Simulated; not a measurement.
Run report: SnH₃Cl₃O, geometry relaxation (part 1 of 2)

The run: geometry relaxation of SnH₃Cl₃O. Method and program: RKS PBE0/def2-SVP.

The input holds or restrains some coordinates. It belongs to a series of runs on one base structure; here: pulled along the bonds that form and break, towards end B. Figures and captions count atoms from 1; the log counts them from 0 in places.

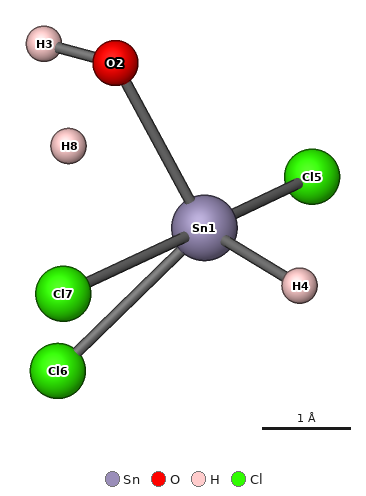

The structure as given in the input (ball-and-stick view, seen at a tilt; atoms are numbered from 1 in the order of the input). Sticks mark near contacts.

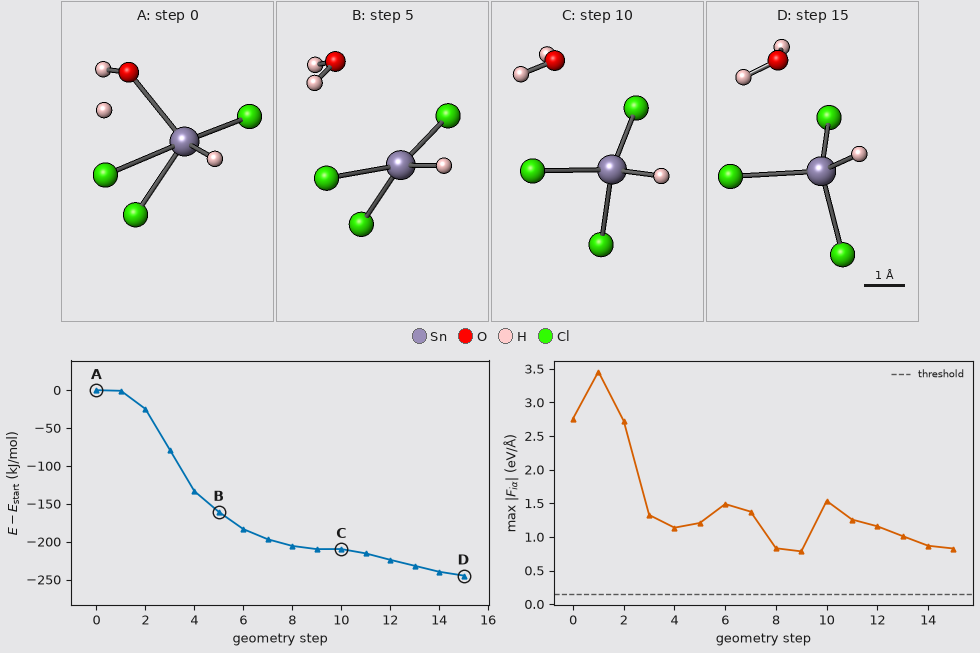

Frames of the restrained relaxation (ball-and-stick view, seen at a tilt) above the curves, on which the letters mark them (the first geometry is step 0 here and step 1 in the log).

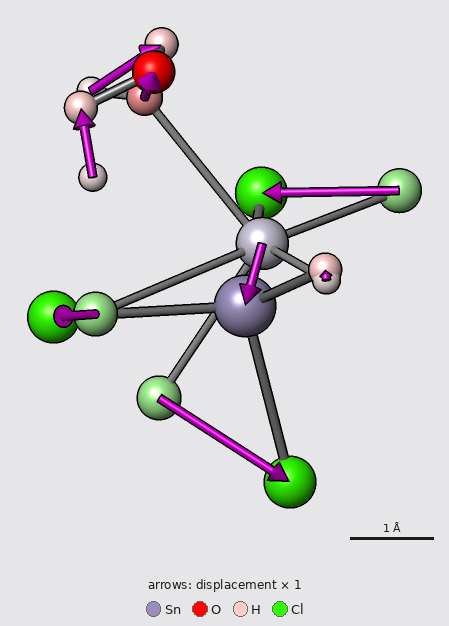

Start (faint) and end (solid) with the displacements as pink arrows, at true length (ball-and-stick view, seen at a tilt). The two geometries are laid on each other by the best rigid fit. The atom that moves furthest after the best rigid fit is Cl6 (1.90 Å). Largest moves by element: Cl 1.90 Å, H 1.10 Å, Sn 0.80 Å, O 0.63 Å. Distances before and after: Sn1–O2 2.310 → 3.151 Å, O2–H8 1.357 → 0.984 Å, Sn1–Cl7 2.710 → 2.393 Å, Sn1–Cl5 2.408 → 2.341 Å. New bonds form: O2–H8 (1.36 → 0.98 Å). Bonds break: Sn1–O2 (2.31 → 3.15 Å). Among the angles that change: Cl5–Sn1–Cl7 173.4° → 107.3°, Cl6–Sn1–Cl7 64.4° → 104.4°, H4–Sn1–Cl7 75.8° → 113.4°. After 15 geometry steps the energy has fallen by 244.6 kJ/mol. The largest force component goes from 2.8 to 0.83 eV/Å. (Atoms are counted from 1 in the order of the input.)

The input and output of the run follow.

## Input
```yaml
crystal:
  periodic: [false, false, false]
  atoms:
    - { symbol: Sn, position_ang: [0.0, 0.0, 0.0] }
    - { symbol: O, position_ang: [0.0, 0.0, 2.31] }
    - { symbol: H, position_ang: [-0.9095, -0.2814, 2.6471] }
    - { symbol: H, position_ang: [1.6408, 0.0, -0.5794] }
    - { symbol: Cl, position_ang: [-1.1351, 1.9666, -0.8025] }
    - { symbol: Cl, position_ang: [-1.1351, -1.9666, -0.8025] }
    - { symbol: Cl, position_ang: [1.0084, -2.3658, 0.8545] }
    - { symbol: H, position_ang: [0.5236, -1.2283, 2.0705] }
basis:
  gaussian: { orbitals: def2-SVP }
hamiltonian:
  xc: pbe0
relax:
  f_tol: 0.15
  max_steps: 25
  restrain:
    - { distance: [0, 6], at: 2.41, k: 30.0 }
    - { distance: [7, 1], at: 1.01, k: 30.0 }
    - { distance: [0, 1], at: 3.16, k: 30.0 }
    - { distance: [7, 6], at: 2.57, k: 30.0 }
```

Launch command:
```bash
dft run input.yaml --threads 4 --pin off --max-ram 5120MiB --backend cpu --events-out ev --progress --plain --runs-dir out
```

## The program's output
```
The last accepted step is kept in [file] (removed where the run ends without a failure and the disk answers)
Engine: dft, aarch64-unknown-linux-gnu
Functional definition: PBE0
  parameter a = 0.25
  parameter kappa = 0.804
  parameter beta = 0.06672455060314922
  exchange = (1 - a)*pbe_x(kappa = kappa, mu = beta*pi^2/3) + a*exact_x
  correlation = pbe_c(beta = beta)
1184 factors; integrals over basis functions are off by at most 3.3e-4 eV
mean field evaluation 1: about -45464.2424 eV, gradient 4.5e1 eV
mean field evaluation 2: about -45451.2468 eV, gradient 9.0e1 eV
mean field evaluation 4: about -45468.4777 eV, gradient 4.0e0 eV
mean field evaluation 8: about -45468.5207 eV, gradient 7.6e-2 eV
mean field evaluation 16: about -45468.5207 eV, gradient 2.4e-5 eV
mean field -45468.52071566 eV, -1670.9373166301 hartree, gradient 2.4e-5 eV, S^2 0.000000; 0 other end points of the search recorded, 0 dependent functions left out
the calculation of the forces begins
reference -45468.52074289 eV, -1670.9373176310 hartree; 42, 42 occupied and 67, 67 virtual orbitals, 1184 factors
relax step   1: F+E_penalty+E_count = -45468.52071566 eV  Δ(F+E_penalty+E_count) = +0.000e0 eV  max|allowed force component| = 2.762e0 eV/Å  E_restraint = 24.46629649 eV  max|allowed force component, restraints' pulls added| = 2.682e1 eV/Å  Δτ_max = 0.0000 Å  (27 SCF iters, accepted)
  distance Sn 0 - Cl 6 = 2.7100 Å
  distance H 7 - O 1 = 1.3566 Å
  distance Sn 0 - O 1 = 2.3100 Å
  distance H 7 - Cl 6 = 1.7342 Å
these checks for a lower state are left out or cut short: starts, cluster_reference, orbital_swaps, neighbouring_geometries, increment
1184 factors; integrals over basis functions are off by at most 5.6e-4 eV
mean field -45468.52928289 eV, -1670.9376314702 hartree, gradient 1.2e-5 eV, S^2 0.000000; 0 other end points of the search recorded, 0 dependent functions left out
[... from here on the field's lines of each further geometry are left out, up to the last ...]
relax step   2: F+E_penalty+E_count = -45468.52928289 eV  Δ(F+E_penalty+E_count) = -8.567e-3 eV  max|allowed force component| = 3.459e0 eV/Å  E_restraint = 9.84499460 eV  max|allowed force component, restraints' pulls added| = 1.714e1 eV/Å  Δτ_max = 0.1994 Å  (36 SCF iters, accepted)
relax step   3: F+E_penalty+E_count = -45468.77759059 eV  Δ(F+E_penalty+E_count) = -2.483e-1 eV  max|allowed force component| = 2.723e0 eV/Å  E_restraint = 2.69679081 eV  max|allowed force component, restraints' pulls added| = 7.641e0 eV/Å  Δτ_max = 0.1948 Å  (30 SCF iters, accepted)
relax step   4: F+E_penalty+E_count = -45469.33760828 eV  Δ(F+E_penalty+E_count) = -5.600e-1 eV  max|allowed force component| = 1.327e0 eV/Å  E_restraint = 0.26723742 eV  max|allowed force component, restraints' pulls added| = 2.194e0 eV/Å  Δτ_max = 0.1949 Å  (28 SCF iters, accepted)
relax step   5: F+E_penalty+E_count = -45469.90170347 eV  Δ(F+E_penalty+E_count) = -5.641e-1 eV  max|allowed force component| = 1.138e0 eV/Å  E_restraint = 0.02347247 eV  max|allowed force component, restraints' pulls added| = 8.287e-1 eV/Å  Δτ_max = 0.1948 Å  (28 SCF iters, accepted)
relax step   6: F+E_penalty+E_count = -45470.18537868 eV  Δ(F+E_penalty+E_count) = -2.837e-1 eV  max|allowed force component| = 1.208e0 eV/Å  E_restraint = 0.01602585 eV  max|allowed force component, restraints' pulls added| = 6.003e-1 eV/Å  Δτ_max = 0.1998 Å  (28 SCF iters, accepted)
relax step   7: F+E_penalty+E_count = -45470.42034259 eV  Δ(F+E_penalty+E_count) = -2.350e-1 eV  max|allowed force component| = 1.490e0 eV/Å  E_restraint = 0.00673418 eV  max|allowed force component, restraints' pulls added| = 1.065e0 eV/Å  Δτ_max = 0.1950 Å  (28 SCF iters, accepted)
relax step   8: F+E_penalty+E_count = -45470.55942839 eV  Δ(F+E_penalty+E_count) = -1.391e-1 eV  max|allowed force component| = 1.377e0 eV/Å  E_restraint = 0.00631469 eV  max|allowed force component, restraints' pulls added| = 8.732e-1 eV/Å  Δτ_max = 0.1936 Å  (28 SCF iters, accepted)
relax step   9: F+E_penalty+E_count = -45470.65036276 eV  Δ(F+E_penalty+E_count) = -9.093e-2 eV  max|allowed force component| = 8.320e-1 eV/Å  E_restraint = 0.01280184 eV  max|allowed force component, restraints' pulls added| = 2.156e-1 eV/Å  Δτ_max = 0.2000 Å  (26 SCF iters, accepted)
relax step  10: F+E_penalty+E_count = -45470.69416392 eV  Δ(F+E_penalty+E_count) = -4.380e-2 eV  max|allowed force component| = 7.855e-1 eV/Å  E_restraint = 0.01436973 eV  max|allowed force component, restraints' pulls added| = 1.825e-1 eV/Å  Δτ_max = 0.1992 Å  (26 SCF iters, accepted)
relax step  11: F+E_penalty+E_count = -45470.69307077 eV  Δ(F+E_penalty+E_count) = +1.093e-3 eV  max|allowed force component| = 1.536e0 eV/Å  E_restraint = 0.00540697 eV  max|allowed force component, restraints' pulls added| = 1.267e0 eV/Å  Δτ_max = 0.1928 Å  (26 SCF iters, accepted)
relax step  12: F+E_penalty+E_count = -45470.75223541 eV  Δ(F+E_penalty+E_count) = -5.916e-2 eV  max|allowed force component| = 1.259e0 eV/Å  E_restraint = 0.00714248 eV  max|allowed force component, restraints' pulls added| = 7.720e-1 eV/Å  Δτ_max = 0.1442 Å  (25 SCF iters, accepted)
relax step  13: F+E_penalty+E_count = -45470.84006727 eV  Δ(F+E_penalty+E_count) = -8.783e-2 eV  max|allowed force component| = 1.159e0 eV/Å  E_restraint = 0.00849612 eV  max|allowed force component, restraints' pulls added| = 6.148e-1 eV/Å  Δτ_max = 0.1985 Å  (26 SCF iters, accepted)
relax step  14: F+E_penalty+E_count = -45470.92167879 eV  Δ(F+E_penalty+E_count) = -8.161e-2 eV  max|allowed force component| = 1.012e0 eV/Å  E_restraint = 0.01405209 eV  max|allowed force component, restraints' pulls added| = 8.159e-1 eV/Å  Δτ_max = 0.1920 Å  (26 SCF iters, accepted)
relax step  15: F+E_penalty+E_count = -45471.00343871 eV  Δ(F+E_penalty+E_count) = -8.176e-2 eV  max|allowed force component| = 8.693e-1 eV/Å  E_restraint = 0.01341665 eV  max|allowed force component, restraints' pulls added| = 4.577e-1 eV/Å  Δτ_max = 0.1993 Å  (27 SCF iters, accepted)
the calculation of the forces begins
reference -45471.05568529 eV, -1671.0304750457 hartree; 42, 42 occupied and 67, 67 virtual orbitals, 1186 factors
relax step  16: F+E_penalty+E_count = -45471.05565733 eV  Δ(F+E_penalty+E_count) = -5.222e-2 eV  max|allowed force component| = 8.280e-1 eV/Å  E_restraint = 0.01574827 eV  max|allowed force component, restraints' pulls added| = 1.343e-1 eV/Å  Δτ_max = 0.1985 Å  (26 SCF iters, accepted)
  distance Sn 0 - Cl 6 = 2.3933 Å
  distance H 7 - O 1 = 0.9843 Å
  distance Sn 0 - O 1 = 3.1508 Å
  distance H 7 - Cl 6 = 2.5751 Å
1186 factors; integrals over basis functions are off by at most 1.1e-3 eV
mean field evaluation 128: about -45471.0380 eV, gradient 2.4e0 eV
mean field -45471.05565733 eV, -1671.0304740182 hartree, gradient 2.3e-5 eV, S^2 0.000000; 1 other end points of the search recorded, 0 dependent functions left out
the calculation of the forces begins
reference -45471.05568529 eV, -1671.0304750457 hartree; 42, 42 occupied and 67, 67 virtual orbitals, 1186 factors
Total energy: -45471.05568529 eV, -1671.0304750457 hartree
Atom 0 at     0.016414    -0.669116    -0.434216 Å, force     0.084440    -0.381796     0.675255 eV/Å
Atom 1 at     0.601648     0.233302     2.527323 Å, force    -0.253952    -0.824571    -0.064510 eV/Å
Atom 2 at    -0.278443     0.622030     2.631218 Å, force     0.094208    -0.043132    -0.010490 eV/Å
Atom 3 at     1.458829     0.207525    -0.580314 Å, force    -0.026094    -0.007810    -0.004535 eV/Å
Atom 4 at    -1.829349     0.571670     0.297705 Å, force     0.001194    -0.017499    -0.034677 eV/Å
Atom 5 at    -0.636374    -1.549517    -2.496131 Å, force     0.027538     0.021725     0.026890 eV/Å
Atom 6 at     0.203162    -2.578009     0.997204 Å, force    -0.073884     0.425044    -0.394111 eV/Å
Atom 7 at     0.457212    -0.713387     2.754910 Å, force     0.146551     0.828040    -0.193822 eV/Å
Dipole moment:     0.137151     0.193006     0.129541 e Å
```

Timing: a run of the PBE0/def2-SVP relaxation behind this (8 atoms in its input) took 23 s on 4 threads of Intel Xeon Platinum 8488C (Sapphire Rapids), with a peak memory of 0.32 GiB. The host was shared, and the program was a development build.
